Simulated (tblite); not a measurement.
C5H15NOSi2: geometry relaxation (part 1 of 3)

The run: geometry relaxation of C5H15NOSi2. Method and program: GFN2-xTB geometry optimisation, gas phase (tblite 0.8.0).

It belongs to a series of runs on one base structure; here: H on C replaced by CH2NH2.

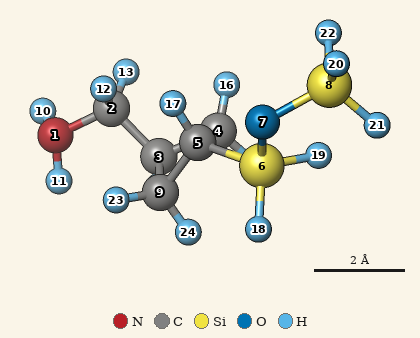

Figure 1. The structure as given in the input (ball-and-stick view, seen at a tilt; atoms are numbered from 1 in the order of the input). Bond lengths as drawn: C–C 1.50 to 1.53 Å, C–H 1.09 to 1.13 Å, C–N 1.45 Å, C–Si 1.86 Å, H–N 1.05 to 1.06 Å, H–Si 1.45 to 1.47 Å and O–Si 1.71 to 1.72 Å.

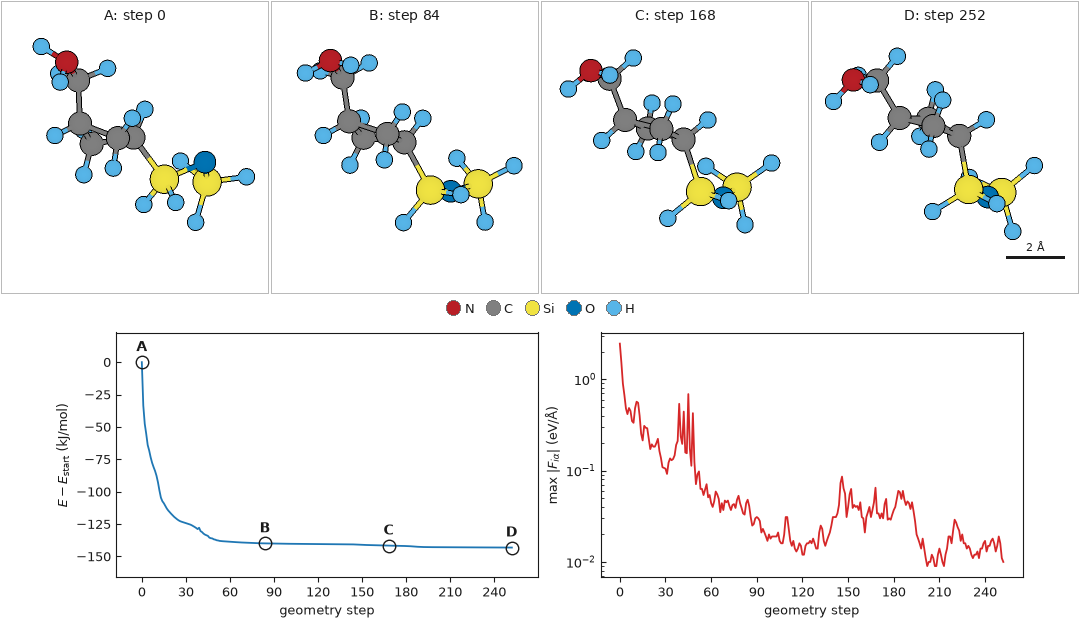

Figure 2. Frames of the relaxation (ball-and-stick view, seen at a tilt) above the curves, on which the letters mark them (steps are counted from 0).

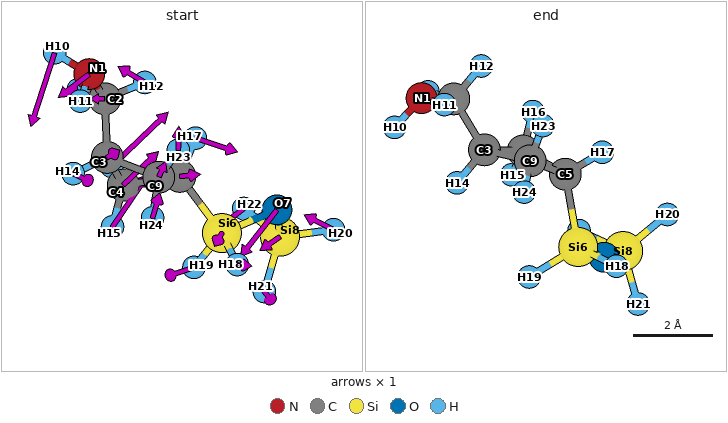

Figure 3. Before (left) and after (right) the relaxation, at one scale (ball-and-stick view, seen at a tilt). The pink arrows give the displacements, at true length. After 252 geometry steps the energy has fallen by 143.1 kJ/mol. The largest force component goes from 2.5 to 0.01 eV/Å. The atom that moves furthest after the best rigid fit is H16 (2.03 Å). By element the largest moves are H 2.03 Å, O 1.55 Å, C 1.30 Å, N 1.01 Å, Si 0.67 Å. Among the contacts that change: Si6–O7 1.724 → 1.619 Å, O7–Si8 1.711 → 1.619 Å, N1–H10 1.063 → 1.015 Å, N1–H11 1.054 → 1.015 Å. Among the angles that change: Si6–O7–Si8 109.2° → 163.7°, C3–C9–H24 107.7° → 116.3°, H23–C9–H24 116.9° → 108.7°. (Atoms are counted from 1 in the order of the input.)

The input and output of the run follow.

## Input file
```
{"job": {"kind": "relax", "xc": "GFN2-xTB", "basis": "xTB"}, "charge": 0, "multiplicity": 1}
N     -3.763400     0.371200     0.390000
C     -2.508200     0.741700    -0.233900
C     -1.722400    -0.515300    -0.525500
C     -0.406600    -0.188400    -1.177200
C      0.152400    -0.054500     0.237800
Si     1.908200    -0.666100     0.314500
O      2.884300     0.532200     1.079100
Si     4.135700     1.005000     0.012100
C     -0.907100    -1.042400     0.646900
H     -4.510100     0.785000    -0.243000
H     -3.913500    -0.669800     0.454100
H     -1.961100     1.395100     0.508700
H     -2.637000     1.323800    -1.153600
H     -2.320900    -1.315900    -0.991100
H     -0.009700    -1.088600    -1.671100
H     -0.380100     0.709000    -1.793800
H      0.036600     0.981100     0.626700
H      2.009700    -1.940200     1.039600
H      2.438400    -0.866700    -1.037300
H      5.162900     1.690300     0.797000
H      4.640700    -0.170200    -0.678200
H      3.601000     1.953700    -0.981200
H     -1.356100    -0.887300     1.656000
H     -0.585500    -2.062900     0.397700
```

The first line tells a small driver script what to run in tblite; the rest is the geometry in Å.

Run as:
```bash
OMP_NUM_THREADS=1 python <driver script> task.json out
```

## The program's output
```
step      E/eV     max force
  0    -784.66646    2.738
  1    -785.01375    1.732
  2    -785.16036    0.935
  3    -785.24017    0.924
  4    -785.32958    0.624
  5    -785.37282    0.470
  6    -785.42688    0.591
  7    -785.47134    0.527
  8    -785.50562    0.415
  9    -785.53643    0.411
 10    -785.57518    0.496
 11    -785.62785    0.626
 12    -785.69362    0.665
 13    -785.75042    0.459
 14    -785.77897    0.309
 15    -785.79517    0.234
 16    -785.81604    0.410
 17    -785.83723    0.360
 18    -785.85326    0.358
 19    -785.86686    0.292
 20    -785.87961    0.230
 21    -785.89198    0.247
 22    -785.90375    0.201
 23    -785.91393    0.222
 24    -785.92314    0.263
 25    -785.93149    0.241
 26    -785.93811    0.198
 27    -785.94271    0.153
 28    -785.94627    0.130
 29    -785.95026    0.136
 30    -785.95411    0.131
 31    -785.95804    0.114
 32    -785.96157    0.129
 33    -785.96576    0.141
 34    -785.97125    0.173
 35    -785.97793    0.173
 36    -785.98507    0.190
 37    -785.99278    0.195
 38    -786.00191    0.212
 39    -785.99116    0.750
 40    -786.01812    0.256
 41    -786.02571    0.201
 42    -786.03796    0.577
 43    -786.04615    0.170
 44    -786.05154    0.168
 45    -786.05630    0.811
 46    -786.07020    0.205
 47    -786.07483    0.119
 48    -786.07665    0.578
 49    -786.08374    0.133
 50    -786.08632    0.089
 51    -786.09139    0.107
 52    -786.09315    0.123
 53    -786.09646    0.073
 54    -786.09790    0.074
 55    -786.09887    0.074
 56    -786.09960    0.070
 57    -786.10039    0.074
 58    -786.10134    0.066
 59    -786.10234    0.077
 60    -786.10327    0.061
 61    -786.10408    0.057
 62    -786.10478    0.056
 63    -786.10545    0.061
 64    -786.10626    0.065
 65    -786.10714    0.056
 66    -786.10798    0.041
 67    -786.10860    0.046
 68    -786.10911    0.044
 69    -786.10966    0.054
 70    -786.11035    0.054
 71    -786.11109    0.058
 72    -786.11174    0.058
 73    -786.11225    0.047
 74    -786.11271    0.046
 75    -786.11316    0.056
 76    -786.11371    0.052
 77    -786.11419    0.054
 78    -786.11460    0.055
 79    -786.11495    0.059
 80    -786.11526    0.056
 81    -786.11553    0.045
 82    -786.11578    0.034
 83    -786.11598    0.045
 84    -786.11617    0.050
 85    -786.11638    0.044
 86    -786.11661    0.040
 87    -786.11684    0.034
 88    -786.11705    0.035
 89    -786.11726    0.046
 90    -786.11749    0.042
 91    -786.11776    0.040
 92    -786.11805    0.030
 93    -786.11831    0.026
 94    -786.11851    0.027
 95    -786.11867    0.026
 96    -786.11882    0.022
 97    -786.11897    0.020
 98    -786.11913    0.023
 99    -786.11929    0.024
100    -786.11943    0.026
101    -786.11953    0.026
102    -786.11963    0.026
103    -786.11977    0.024
104    -786.11993    0.023
105    -786.12008    0.022
106    -786.12020    0.020
107    -786.12031    0.021
108    -786.12045    0.023
109    -786.12063    0.031
110    -786.12079    0.032
111    -786.12089    0.024
112    -786.12097    0.018
113    -786.12105    0.017
114    -786.12112    0.018
115    -786.12118    0.016
116    -786.12123    0.016
117    -786.12129    0.017
118    -786.12138    0.020
119    -786.12145    0.020
120    -786.12151    0.015
121    -786.12156    0.013
122    -786.12161    0.016
123    -786.12168    0.018
124    -786.12174    0.017
125    -786.12180    0.019
126    -786.12187    0.019
127    -786.12193    0.019
128    -786.12199    0.016
129    -786.12204    0.019
130    -786.12210    0.018
131    -786.12217    0.022
132    -786.12227    0.026
133    -786.12239    0.025
134    -786.12249    0.020
135    -786.12257    0.018
136    -786.12263    0.019
137    -786.12271    0.020
138    -786.12282    0.027
139    -786.12300    0.035
140    -786.12326    0.033
141    -786.12354    0.035
142    -786.12381    0.037
143    -786.12406    0.037
144    -786.12440    0.044
145    -786.12500    0.076
146    -786.12577    0.094
147    -786.12612    0.075
148    -786.12658    0.062
149    -786.12710    0.034
150    -786.12745    0.042
151    -786.12810    0.057
152    -786.12861    0.064
153    -786.12911    0.044
154    -786.12947    0.046
155    -786.12980    0.040
156    -786.13013    0.043
157    -786.13051    0.045
158    -786.13072    0.050
159    -786.13113    0.034
160    -786.13151    0.030
161    -786.13182    0.026
162    -786.13203    0.033
163    -786.13224    0.037
164    -786.13256    0.043
165    -786.13292    0.038
166    -786.13328    0.044
167    -786.13362    0.051
168    -786.13389    0.080
169    -786.13426    0.042
170    -786.13469    0.034
171    -786.13500    0.031
172    -786.13524    0.034
173    -786.13544    0.034
174    -786.13559    0.050
175    -786.13588    0.059
176    -786.13614    0.036
177    -786.13652    0.035
178    -786.13675    0.034
179    -786.13705    0.039
180    -786.13748    0.041
181    -786.13791    0.055
182    -786.13857    0.070
183    -786.13914    0.066
184    -786.14014    0.072
185    -786.14096    0.063
186    -786.14206    0.066
187    -786.14257    0.065
188    -786.14351    0.054
189    -786.14422    0.055
190    -786.14460    0.052
191    -786.14502    0.044
192    -786.14547    0.048
193    -786.14577    0.044
194    -786.14598    0.031
195    -786.14616    0.022
196    -786.14627    0.019
197    -786.14635    0.022
198    -786.14644    0.020
199    -786.14653    0.023
200    -786.14662    0.017
201    -786.14669    0.013
202    -786.14674    0.011
203    -786.14677    0.011
204    -786.14681    0.014
205    -786.14685    0.013
206    -786.14688    0.013
207    -786.14692    0.012
208    -786.14695    0.012
209    -786.14697    0.014
210    -786.14701    0.015
211    -786.14704    0.015
212    -786.14709    0.014
213    -786.14714    0.013
214    -786.14720    0.016
215    -786.14727    0.017
216    -786.14733    0.022
217    -786.14739    0.021
218    -786.14745    0.018
219    -786.14753    0.022
220    -786.14764    0.029
221    -786.14781    0.028
222    -786.14795    0.026
223    -786.14805    0.025
224    -786.14812    0.018
225    -786.14818    0.023
226    -786.14826    0.020
227    -786.14833    0.018
228    -786.14837    0.017
229    -786.14842    0.019
230    -786.14847    0.022
231    -786.14852    0.020
232    -786.14856    0.013
233    -786.14860    0.016
234    -786.14866    0.017
235    -786.14873    0.017
236    -786.14878    0.012
237    -786.14882    0.015
238    -786.14886    0.016
239    -786.14892    0.022
240    -786.14899    0.022
241    -786.14905    0.016
242    -786.14910    0.017
243    -786.14915    0.017
244    -786.14920    0.019
245    -786.14927    0.020
246    -786.14934    0.018
247    -786.14941    0.015
248    -786.14947    0.019
249    -786.14952    0.020
250    -786.14956    0.018
251    -786.14960    0.014
252    -786.14963    0.010
```

## Trajectory as extended XYZ (Å, eV, eV/Å), 20 of the 253 frames kept, from step=0 to step=252
```
24
Properties=species:S:1:pos:R:3:forces:R:3 step=0 energy=-784.66646
N    -3.7634    0.3712    0.3900   -2.1410   0.1690  -0.9200
C    -2.5082    0.7417   -0.2339    0.3140  -0.1420   0.8380
C    -1.7224   -0.5153   -0.5255   -0.3800  -0.8210  -0.3810
C    -0.4066   -0.1884   -1.1772    0.2230   0.3310  -0.5990
C     0.1524   -0.0545    0.2378    1.6130   0.5580  -0.1300
Si    1.9082   -0.6661    0.3145    1.1620   0.8460   1.3050
O     2.8843    0.5322    1.0791    0.5280  -1.0790  -2.4600
Si    4.1357    1.0050    0.0121   -0.6640   0.4570   1.0990
C    -0.9071   -1.0424    0.6469   -1.0100   0.4260   1.2200
H    -4.5101    0.7850   -0.2430    0.6990  -0.9960   1.3030
H    -3.9135   -0.6698    0.4541    0.2910   1.4690  -0.3090
H    -1.9611    1.3951    0.5087   -0.3940  -0.5300  -0.6930
H    -2.6370    1.3238   -1.1536   -0.0870  -0.0680   0.0630
H    -2.3209   -1.3159   -0.9911   -0.2590   0.5190  -0.2150
H    -0.0097   -1.0886   -1.6711    0.0370   0.6130  -0.1250
H    -0.3801    0.7090   -1.7938    0.1160  -0.2350  -0.2760
H     0.0366    0.9811    0.6267   -0.1090  -0.8260  -0.1290
H     2.0097   -1.9402    1.0396    0.1450   0.2070   0.0480
H     2.4384   -0.8667   -1.0373   -0.2240  -0.1660  -0.0270
H     5.1629    1.6903    0.7970   -0.2250  -0.1980   0.1210
H     4.6407   -0.1702   -0.6782    0.2130  -0.0180   0.0560
H     3.6010    1.9537   -0.9812   -0.0360  -0.1760   0.1520
H    -1.3561   -0.8873    1.6560    0.3760  -0.6050  -0.6290
H    -0.5855   -2.0629    0.3977   -0.1870   0.2650   0.6880
24
Properties=species:S:1:pos:R:3:forces:R:3 step=13 energy=-785.75042
N    -3.9157    0.3953    0.3482   -0.1810   0.1540   0.3600
C    -2.6265    0.7082   -0.2510    0.0370  -0.0400   0.0620
C    -1.7584   -0.5188   -0.5636    0.0940   0.0290   0.0060
C    -0.4197   -0.1303   -1.2028    0.0250   0.0660  -0.1420
C     0.2415   -0.1419    0.1938   -0.1840   0.0170  -0.1100
Si    2.0085   -0.8236    0.2977   -0.2300  -0.1660  -0.1680
O     3.0796    0.3146    0.7269   -0.0250   0.0870  -0.0070
Si    4.2929    1.0877   -0.0168    0.3370  -0.1380  -0.2120
C    -0.9489   -1.0118    0.6582   -0.0180   0.1010   0.0660
H    -4.7024    0.7262   -0.1885    0.0130  -0.1140  -0.1670
H    -4.0484   -0.5787    0.5821    0.1730  -0.0190  -0.1580
H    -2.0968    1.3541    0.4647    0.0680  -0.0680  -0.0600
H    -2.7709    1.3069   -1.1601    0.0080  -0.1620  -0.0130
H    -2.3592   -1.2497   -1.1258    0.1470   0.0280   0.2240
H    -0.0280   -0.9304   -1.8296   -0.0430  -0.0040  -0.0250
H    -0.4083    0.7935   -1.7756    0.0560   0.1350   0.0440
H     0.1545    0.8526    0.6421    0.0870  -0.0930  -0.0120
H     2.2497   -1.8427    1.3114   -0.1060  -0.0930   0.0000
H     2.3196   -1.2450   -1.0804    0.0590  -0.1570   0.1680
H     5.0523    1.6906    1.0758   -0.0810  -0.0180  -0.0660
H     5.0682    0.0466   -0.7467   -0.1460   0.3990   0.1740
H     3.6694    2.0374   -0.9427    0.1410   0.0060   0.0360
H    -1.3666   -0.7439    1.6271   -0.0280  -0.1610   0.0290
H    -0.6982   -2.0774    0.6300   -0.2050   0.2130  -0.0290
24
Properties=species:S:1:pos:R:3:forces:R:3 step=27 energy=-785.94271
N    -3.9586    0.3901    0.3733    0.0530   0.0360  -0.0110
C    -2.6830    0.7250   -0.2606    0.0540   0.0670   0.0170
C    -1.7721   -0.4696   -0.5401   -0.0240   0.0030   0.0050
C    -0.4448   -0.0635   -1.2014   -0.0210   0.0180   0.0290
C     0.2636   -0.1984    0.1671    0.0190   0.0080  -0.0270
Si    2.0010   -0.9830    0.2402   -0.0620  -0.0740  -0.0470
O     3.1175    0.1955    0.3662   -0.0540  -0.0630  -0.0270
Si    4.3716    1.1403   -0.0447   -0.0710  -0.0400  -0.0080
C    -0.9779   -0.9629    0.6835    0.0560   0.0130  -0.0200
H    -4.7312    0.5642   -0.2580    0.0060  -0.1380   0.0190
H    -3.9784   -0.5869    0.6448    0.0060   0.0640  -0.0050
H    -2.1466    1.4115    0.4012    0.0070   0.0650   0.1380
H    -2.8630    1.2714   -1.1926   -0.0170  -0.0710  -0.0420
H    -2.3462   -1.2420   -1.0586    0.0240  -0.0420  -0.0800
H    -0.1129   -0.7918   -1.9418    0.0410   0.0460   0.0670
H    -0.4302    0.9309   -1.6465    0.0190  -0.0310  -0.0300
H     0.3000    0.7855    0.6445   -0.0050  -0.0310  -0.0070
H     2.1687   -1.8379    1.4224    0.0080   0.1110  -0.0420
H     2.2991   -1.7323   -0.9914   -0.0640   0.0530   0.0850
H     4.9022    1.6630    1.2104   -0.0590  -0.0080   0.0260
H     5.3648    0.3339   -0.7485    0.0170  -0.0670  -0.0070
H     3.8589    2.1840   -0.9304   -0.0350   0.0270   0.0220
H    -1.3683   -0.6623    1.6561    0.0490   0.0210  -0.0480
H    -0.8461   -2.0450    0.6792    0.0540   0.0340  -0.0080
```

The GFN2-xTB geometry optimisation behind this (24 atoms in its input) took 4.6 s of wall time on one thread of Arm Neoverse N1, with a peak memory of 0.19 GiB. The host was shared with other jobs, which can slow a run.
